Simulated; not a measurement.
## Run report: CH$_{6}$BSi, geometry relaxation

The run: geometry relaxation of CH$_{6}$BSi, multiplicity 2. Method and program: PBE0/def2-SVP, UKS.

Figures and captions count atoms from 1; the log counts them from 0 in places.

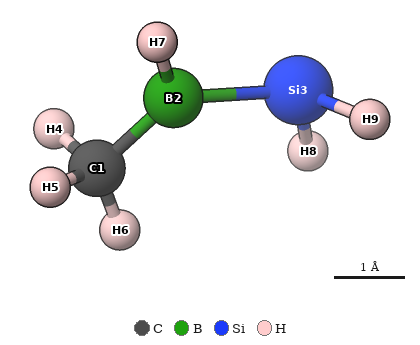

The input geometry (ball-and-stick view, seen at a tilt; atoms are numbered from 1 in the order of the input). Bond lengths as drawn: B–C 1.55 Å, B–H 1.20 Å, B–Si 2.02 Å, C–H 1.09 to 1.11 Å and H–Si 1.49 Å.

Input:
```yaml
crystal:
  periodic: [false, false, false]
  atoms:
    - {symbol: C, position_ang: [-1.087900, 0.975000, -0.576900]}
    - {symbol: B, position_ang: [0.112000, 0.000300, -0.689900]}
    - {symbol: Si, position_ang: [1.014100, -0.883100, 0.884800]}
    - {symbol: H, position_ang: [-1.958400, 0.307500, -0.716200]}
    - {symbol: H, position_ang: [-1.157900, 1.712200, -1.380000]}
    - {symbol: H, position_ang: [-1.228600, 1.454100, 0.393400]}
    - {symbol: H, position_ang: [0.516800, -0.288200, -1.783700]}
    - {symbol: H, position_ang: [0.324900, -0.654200, 2.186700]}
    - {symbol: H, position_ang: [2.393700, -0.320800, 0.999300]}
basis:
  gaussian: {orbitals: def2-SVP}
magnetization: {spin_polarized: true, initial_magnetization: 1}
hamiltonian: {xc: {name: PBE0}}
relax: {}
```

Run on 1 thread of Arm Neoverse V1, 24 GiB of memory available, shared host.

Launch command:
```bash
dft run input.yaml --threads 1 --pin off --max-ram 3480MiB --events-out events.jsonl --progress --plain --runs-dir runs
```

The program's output:
```
The last accepted step is kept in runs//last_step.txt (removed where the run ends without a failure and the disk answers)
Functional definition: PBE0
  name "PBE0"
  parameter a = 0.25
  parameter kappa = 0.804
  parameter beta = 0.06672455060314922
  exchange = (1 - a)*pbe_x(kappa = kappa, mu = beta*pi^2/3) + a*exact_x
  correlation = pbe_c(beta = beta)
833 factors; integrals over basis functions are off by at most 3.6e-4 eV
mean field evaluation 1: about -9671.6455 eV, gradient 3.1e1 eV
mean field evaluation 2: about -9664.0678 eV, gradient 4.4e1 eV
mean field evaluation 4: about -9677.1450 eV, gradient 2.1e0 eV
mean field evaluation 8: about -9677.1981 eV, gradient 7.7e-2 eV
mean field evaluation 16: about -9677.1983 eV, gradient 1.2e-4 eV
mean field -9677.19826220 eV, -355.6304766953 hartree, gradient 3.9e-5 eV, S^2 0.756153; 0 other end points of the search recorded, 0 dependent functions left out
the calculation of the forces begins
reference -9677.19828876 eV, -355.6304776713 hartree; 16, 15 occupied and 60, 61 virtual orbitals, 833 factors
relax step   1: F+E_penalty+E_count = -9677.19826220 eV  Δ(F+E_penalty+E_count) = +0.000e0 eV  max|allowed force component| = 5.439e-1 eV/Å  Δτ_max = 0.0000 Å  (30 SCF iters, accepted)
these checks for a lower state are left out or cut short: starts, cluster_reference, orbital_swaps, neighbouring_geometries, increment
833 factors; integrals over basis functions are off by at most 3.6e-4 eV
mean field -9677.28209657 eV, -355.6335575515 hartree, gradient 2.1e-5 eV, S^2 0.756736; 0 other end points of the search recorded, 0 dependent functions left out
[... from here on the field's lines of each further geometry are left out, up to the last ...]
relax step   2: F+E_penalty+E_count = -9677.28209657 eV  Δ(F+E_penalty+E_count) = -8.383e-2 eV  max|allowed force component| = 3.836e-1 eV/Å  Δτ_max = 0.1371 Å  (30 SCF iters, accepted)
relax step   3: F+E_penalty+E_count = -9677.35058264 eV  Δ(F+E_penalty+E_count) = -6.849e-2 eV  max|allowed force component| = 7.318e-1 eV/Å  Δτ_max = 0.1940 Å  (29 SCF iters, accepted)
relax step   4: F+E_penalty+E_count = -9677.42625888 eV  Δ(F+E_penalty+E_count) = -7.568e-2 eV  max|allowed force component| = 8.330e-1 eV/Å  Δτ_max = 0.1949 Å  (30 SCF iters, accepted)
relax step   5: F+E_penalty+E_count = -9677.49792885 eV  Δ(F+E_penalty+E_count) = -7.167e-2 eV  max|allowed force component| = 2.964e-1 eV/Å  Δτ_max = 0.2000 Å  (29 SCF iters, accepted)
relax step   6: F+E_penalty+E_count = -9677.53245581 eV  Δ(F+E_penalty+E_count) = -3.453e-2 eV  max|allowed force component| = 1.703e-1 eV/Å  Δτ_max = 0.1864 Å  (30 SCF iters, accepted)
relax step   7: F+E_penalty+E_count = -9677.53364950 eV  Δ(F+E_penalty+E_count) = -1.194e-3 eV  max|allowed force component| = 2.131e-1 eV/Å  Δτ_max = 0.0878 Å  (29 SCF iters, accepted)
relax step   8: F+E_penalty+E_count = -9677.53758824 eV  Δ(F+E_penalty+E_count) = -3.939e-3 eV  max|allowed force component| = 3.476e-2 eV/Å  Δτ_max = 0.0362 Å  (30 SCF iters, accepted)
relax step   9: F+E_penalty+E_count = -9677.53810763 eV  Δ(F+E_penalty+E_count) = -5.194e-4 eV  max|allowed force component| = 5.650e-3 eV/Å  Δτ_max = 0.0233 Å  (31 SCF iters, accepted)
relax step  10: F+E_penalty+E_count = -9677.53819646 eV  Δ(F+E_penalty+E_count) = -8.883e-5 eV  max|allowed force component| = 2.869e-2 eV/Å  Δτ_max = 0.0210 Å  (30 SCF iters, accepted)
relax step  11: F+E_penalty+E_count = -9677.53827934 eV  Δ(F+E_penalty+E_count) = -8.288e-5 eV  max|allowed force component| = 1.272e-2 eV/Å  Δτ_max = 0.0098 Å  (25 SCF iters, accepted)
the calculation of the forces begins
reference -9677.53833682 eV, -355.6429742069 hartree; 16, 15 occupied and 60, 61 virtual orbitals, 833 factors
relax step  12: F+E_penalty+E_count = -9677.53831031 eV  Δ(F+E_penalty+E_count) = -3.097e-5 eV  max|allowed force component| = 9.255e-3 eV/Å  Δτ_max = 0.0114 Å  (25 SCF iters, accepted)
833 factors; integrals over basis functions are off by at most 3.5e-4 eV
mean field evaluation 96: about -9677.5383 eV, gradient 2.0e-5 eV
```

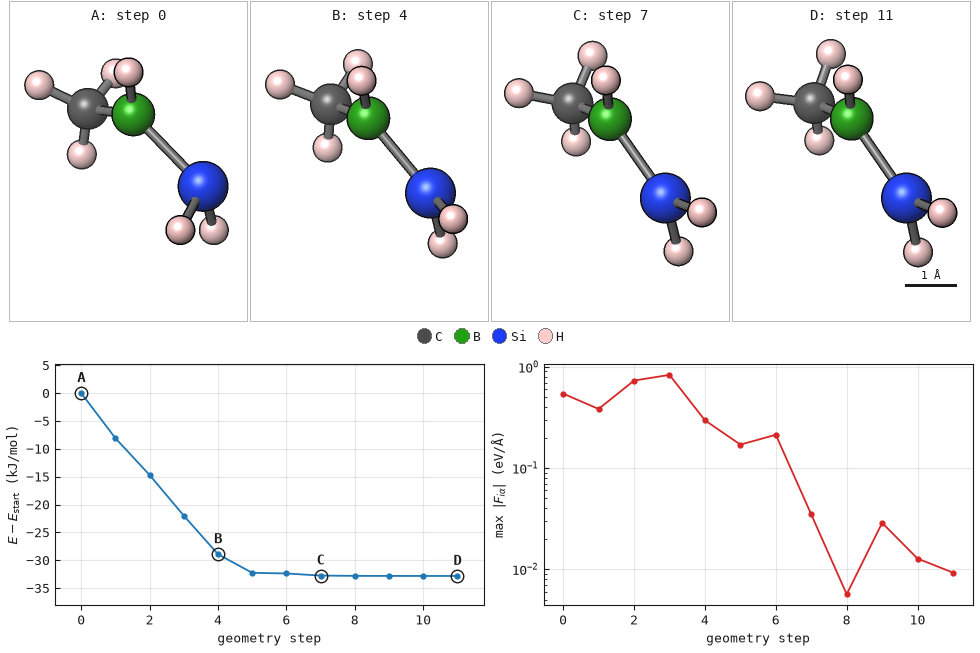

Frames of the relaxation (ball-and-stick view, seen at a tilt) above the curves, on which the letters mark them (the first geometry is step 0 here and step 1 in the log).

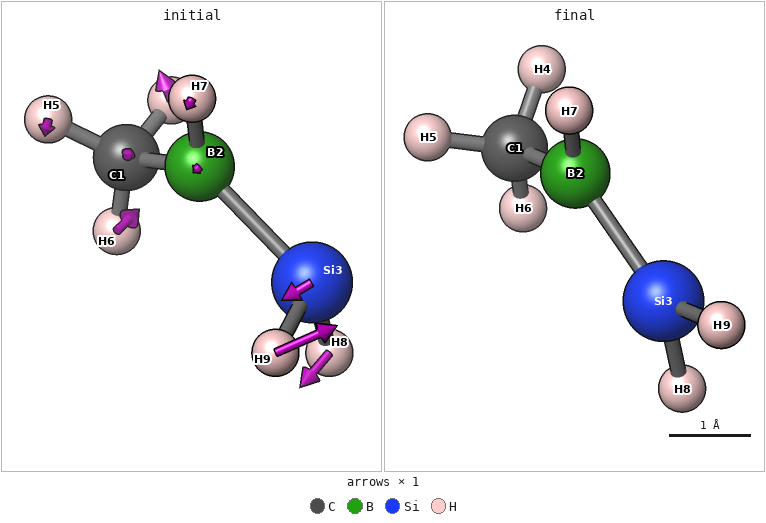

Before (left) and after (right) the relaxation, at one scale (ball-and-stick view, seen at a tilt). The pink arrows give the displacements, at true length. Over 11 geometry steps the energy falls by 32.8 kJ/mol. The largest force component goes from 0.54 to 0.0093 eV/Å. The largest move after the best rigid fit is that of H9, 0.87 Å. By element the largest moves are H 0.87 Å, Si 0.46 Å, C 0.17 Å, B 0.13 Å. Distances before and after: B2–Si3 2.018 → 1.947 Å, C1–B2 1.550 → 1.567 Å, C1–H5 1.092 → 1.105 Å, B2–H7 1.201 → 1.213 Å. Among the angles that change: B2–Si3–H9 107.9° → 124.4°, B2–Si3–H8 114.0° → 124.7°, B2–C1–H4 102.7° → 109.1°. (Atoms are counted from 1 in the order of the input.)

```
mean field -9677.53831031 eV, -355.6429732329 hartree, gradient 2.0e-5 eV, S^2 0.754658; 1 other end points of the search recorded, 0 dependent functions left out
the calculation of the forces begins
reference -9677.53833682 eV, -355.6429742069 hartree; 16, 15 occupied and 60, 61 virtual orbitals, 833 factors
Total energy: -9677.53833682 eV, -355.6429742069 hartree
Atom 0 at    -1.241601     0.885543    -0.607650 Å, force     0.005703     0.003513     0.001184 eV/Å
Atom 1 at     0.123831     0.116540    -0.637300 Å, force    -0.003907    -0.009255     0.000349 eV/Å
Atom 2 at     1.114189    -0.432331     0.946591 Å, force    -0.001321     0.004522    -0.000359 eV/Å
Atom 3 at    -1.999496     0.298955    -1.158343 Å, force    -0.002146    -0.003206    -0.002110 eV/Å
Atom 4 at    -1.142276     1.825629    -1.180527 Å, force     0.000561     0.000537     0.000702 eV/Å
Atom 5 at    -1.643420     1.125078     0.386998 Å, force    -0.002586     0.001918     0.002587 eV/Å
Atom 6 at     0.624351    -0.176768    -1.702689 Å, force     0.002447     0.003280    -0.000596 eV/Å
Atom 7 at     0.679373    -0.175570     2.352773 Å, force     0.000653    -0.000194    -0.002185 eV/Å
Atom 8 at     2.413750    -1.164277     0.917647 Å, force     0.000597    -0.001116     0.000427 eV/Å
Dipole moment:    -0.063951     0.036137     0.062101 e Å
```

Trajectory as extended XYZ (Å, eV, eV/Å), 12 frames, from step=1 to step=12:
```
9
Properties=species:S:1:pos:R:3:forces:R:3 step=1 energy=-9677.19826
C    -1.0879    0.9750   -0.5769   -0.1069  -0.1772   0.1467
B     0.1120    0.0003   -0.6899    0.2207  -0.2356   0.1408
Si    1.0141   -0.8831    0.8848   -0.2931   0.5439  -0.3079
H    -1.9584    0.3075   -0.7162   -0.1990  -0.1185  -0.0357
H    -1.1579    1.7122   -1.3800    0.0588   0.1734  -0.2171
H    -1.2286    1.4541    0.3934   -0.0441   0.1429   0.2494
H     0.5168   -0.2882   -1.7837    0.1623  -0.0294  -0.2570
H     0.3249   -0.6542    2.1867   -0.0325  -0.0908   0.2569
H     2.3937   -0.3208    0.9993    0.2336  -0.2086   0.0240
9
Properties=species:S:1:pos:R:3:forces:R:3 step=2 energy=-9677.28210
C    -1.1159    0.9655   -0.5850   -0.2416  -0.1937   0.0011
B     0.1067    0.0108   -0.7114    0.3211   0.0158   0.3025
Si    0.9954   -0.7992    0.9002    0.1307   0.3836  -0.2095
H    -1.9896    0.2981   -0.7422   -0.0834   0.0382  -0.0274
H    -1.1691    1.7173   -1.3844    0.0129   0.0421  -0.0585
H    -1.2620    1.4409    0.3934   -0.0028   0.0224   0.0469
H     0.5479   -0.2549   -1.8076    0.0530  -0.0320   0.0059
H     0.3515   -0.6372    2.2486    0.0453   0.0132  -0.0494
H     2.4637   -0.4385    1.0058   -0.2353  -0.2896  -0.0117
9
Properties=species:S:1:pos:R:3:forces:R:3 step=3 energy=-9677.35058
C    -1.1522    0.9558   -0.5924   -0.1711  -0.1621  -0.0340
B     0.1278    0.0638   -0.7040    0.1275  -0.0649   0.2160
Si    0.9959   -0.7223    0.9060    0.6205   0.3417  -0.0730
H    -2.0106    0.2707   -0.7716    0.0357   0.1015  -0.0172
H    -1.2027    1.7157   -1.3891   -0.0159  -0.0152   0.0233
H    -1.3222    1.4281    0.3873   -0.0060  -0.0233  -0.0509
H     0.5856   -0.2159   -1.7945    0.0375   0.0586   0.0924
H     0.3761   -0.5726    2.2706    0.1036   0.0200  -0.1266
H     2.5311   -0.6205    1.0051   -0.7318  -0.2563  -0.0300
9
Properties=species:S:1:pos:R:3:forces:R:3 step=4 energy=-9677.42626
C    -1.1834    0.9447   -0.6029   -0.1070  -0.1426  -0.0157
B     0.1376    0.1054   -0.6870    0.0534  -0.0002   0.0778
Si    1.0114   -0.6295    0.9123    0.8014   0.0909   0.0702
H    -2.0213    0.2436   -0.8046    0.0297   0.0740  -0.0130
H    -1.2355    1.7078   -1.3961   -0.0080  -0.0009   0.0187
H    -1.3838    1.4120    0.3732   -0.0252  -0.0210  -0.0395
H     0.6292   -0.1573   -1.7661    0.0312   0.0429   0.0720
H     0.4322   -0.5090    2.2927    0.0576   0.0266  -0.1015
H     2.5422   -0.8149    0.9959   -0.8330  -0.0697  -0.0690
9
Properties=species:S:1:pos:R:3:forces:R:3 step=5 energy=-9677.49793
C    -1.2054    0.9147   -0.6052   -0.0352   0.0490   0.0265
B     0.1539    0.1370   -0.6707   -0.0122  -0.0834   0.0160
Si    1.0345   -0.5782    0.9205    0.2751   0.1212   0.0016
H    -2.0265    0.2187   -0.8713    0.0615   0.0131  -0.0175
H    -1.2420    1.7195   -1.3589   -0.0163  -0.0201   0.0221
H    -1.4455    1.3362    0.3830   -0.0562  -0.0195  -0.0298
H     0.6801   -0.0912   -1.7376    0.0269   0.0072  -0.0203
H     0.4983   -0.3522    2.2992    0.0527  -0.0382  -0.0032
H     2.4813   -1.0017    0.9585   -0.2964  -0.0293   0.0048
9
Properties=species:S:1:pos:R:3:forces:R:3 step=6 energy=-9677.53246
C    -1.2241    0.9037   -0.6003    0.0552  -0.0224  -0.1137
B     0.1461    0.1430   -0.6571   -0.0147   0.1077   0.1703
Si    1.0928   -0.4425    0.9409    0.1148  -0.0760  -0.0464
H    -1.9838    0.2203   -1.0215   -0.0916   0.0007  -0.0416
H    -1.2094    1.7730   -1.2796   -0.0297   0.0088  -0.0038
H    -1.5760    1.2285    0.3888    0.0363  -0.0289   0.0249
H     0.6643   -0.1070   -1.7244   -0.0214  -0.0194   0.0091
H     0.6197   -0.2503    2.3441   -0.0314   0.0296  -0.0043
H     2.3992   -1.1659    0.9266   -0.0173   0.0000   0.0054
9
Properties=species:S:1:pos:R:3:forces:R:3 step=7 energy=-9677.53365
C    -1.2383    0.8912   -0.6141    0.0065   0.0314   0.1480
B     0.1407    0.1480   -0.6348    0.0451  -0.1002  -0.2131
Si    1.1116   -0.4503    0.9434   -0.0643   0.0660   0.0254
H    -2.0013    0.2540   -1.1007    0.0469  -0.0144   0.0214
H    -1.1982    1.8052   -1.2331    0.0326  -0.0065   0.0157
H    -1.5997    1.1563    0.3900   -0.0918   0.0387  -0.0364
H     0.6541   -0.1195   -1.7030    0.0089   0.0000   0.0332
H     0.6620   -0.1758    2.3414    0.0236  -0.0293   0.0202
H     2.3977   -1.2062    0.9285   -0.0075   0.0142  -0.0144
9
Properties=species:S:1:pos:R:3:forces:R:3 step=8 energy=-9677.53759
C    -1.2350    0.8961   -0.6064   -0.0348  -0.0272  -0.0281
B     0.1344    0.1342   -0.6381   -0.0010   0.0097   0.0172
Si    1.1149   -0.4295    0.9463   -0.0007  -0.0169  -0.0027
H    -1.9923    0.2623   -1.1063    0.0051   0.0179  -0.0035
H    -1.1757    1.8075   -1.2281    0.0035  -0.0049   0.0082
H    -1.6235    1.1691    0.3852    0.0250   0.0002   0.0006
H     0.6404   -0.1508   -1.7034   -0.0046   0.0099   0.0034
H     0.6591   -0.2104    2.3519    0.0038   0.0101   0.0016
H     2.4063   -1.1756    0.9165    0.0038   0.0011   0.0031
9
Properties=species:S:1:pos:R:3:forces:R:3 step=9 energy=-9677.53811
C    -1.2390    0.8899   -0.6076    0.0056   0.0032   0.0029
B     0.1300    0.1273   -0.6377    0.0029   0.0002  -0.0040
Si    1.1120   -0.4358    0.9462    0.0000  -0.0007   0.0005
H    -1.9989    0.2750   -1.1247   -0.0012  -0.0001  -0.0046
H    -1.1627    1.8117   -1.2118   -0.0026   0.0016   0.0021
H    -1.6278    1.1528    0.3865   -0.0021  -0.0019   0.0000
H     0.6380   -0.1520   -1.7036   -0.0032  -0.0042   0.0040
H     0.6690   -0.1920    2.3521    0.0006   0.0002  -0.0009
H     2.4081   -1.1742    0.9182    0.0000   0.0017   0.0000
9
Properties=species:S:1:pos:R:3:forces:R:3 step=10 energy=-9677.53820
C    -1.2407    0.8876   -0.6077   -0.0219  -0.0002  -0.0153
B     0.1274    0.1233   -0.6367   -0.0030  -0.0057  -0.0051
Si    1.1129   -0.4347    0.9468    0.0054   0.0003   0.0018
H    -1.9991    0.2848   -1.1433    0.0287   0.0243   0.0204
H    -1.1534    1.8193   -1.1968   -0.0050  -0.0171   0.0145
H    -1.6371    1.1380    0.3871    0.0009  -0.0023  -0.0159
H     0.6325   -0.1615   -1.7024   -0.0002  -0.0020   0.0019
H     0.6774   -0.1802    2.3533    0.0002  -0.0023  -0.0032
H     2.4088   -1.1739    0.9172   -0.0051   0.0050   0.0009
9
Properties=species:S:1:pos:R:3:forces:R:3 step=11 energy=-9677.53828
C    -1.2412    0.8868   -0.6078   -0.0096  -0.0011  -0.0068
B     0.1250    0.1192   -0.6369    0.0016   0.0006  -0.0028
Si    1.1133   -0.4343    0.9467    0.0003   0.0027   0.0024
H    -1.9997    0.2917   -1.1503    0.0127   0.0103   0.0092
H    -1.1481    1.8222   -1.1897   -0.0009  -0.0098   0.0088
H    -1.6400    1.1323    0.3869   -0.0012   0.0004  -0.0065
H     0.6290   -0.1681   -1.7023   -0.0003  -0.0028  -0.0005
H     0.6787   -0.1783    2.3532   -0.0001  -0.0016  -0.0032
H     2.4117   -1.1688    0.9176   -0.0025   0.0014  -0.0006
9
Properties=species:S:1:pos:R:3:forces:R:3 step=12 energy=-9677.53831
C    -1.2416    0.8855   -0.6077    0.0057   0.0035   0.0012
B     0.1238    0.1165   -0.6373   -0.0039  -0.0093   0.0003
Si    1.1142   -0.4323    0.9466   -0.0013   0.0045  -0.0004
H    -1.9995    0.2990   -1.1583   -0.0021  -0.0032  -0.0021
H    -1.1423    1.8256   -1.1805    0.0006   0.0005   0.0007
H    -1.6434    1.1251    0.3870   -0.0026   0.0019   0.0026
H     0.6244   -0.1768   -1.7027    0.0024   0.0033  -0.0006
H     0.6794   -0.1756    2.3528    0.0007  -0.0002  -0.0022
H     2.4137   -1.1643    0.9176    0.0006  -0.0011   0.0004
```

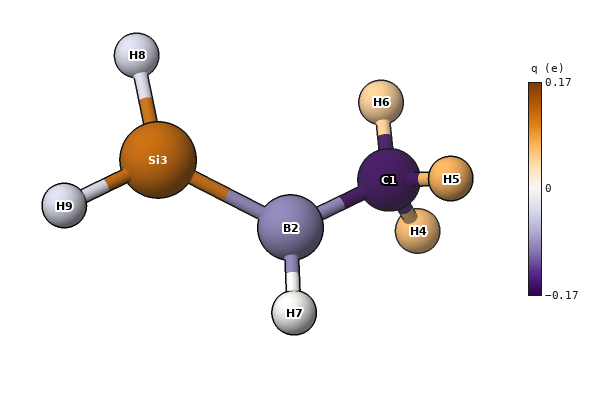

Mulliken charges, as the colour of each atom (ball-and-stick view, seen at a tilt; atoms are numbered from 1 in the order of the input). By element: C −0.16, B −0.09, Si +0.12 and H −0.03 to +0.07 e.

Key numbers:

```json
{"quantity": "outcome", "value": "converged"}
{"quantity": "total energy", "value": "−355.642974 hartree"}
{"quantity": "basis functions", "value": "76"}
{"quantity": "largest force", "value": "0.010 eV/Å"}
{"quantity": "⟨S²⟩", "value": "0.755"}
{"quantity": "SCF solution under orbital rotations", "value": "stable"}
{"quantity": "dipole moment", "value": "0.46 D"}
{"quantity": "wall time", "value": "47 s"}
{"quantity": "peak memory", "value": "0.17 GiB"}
```
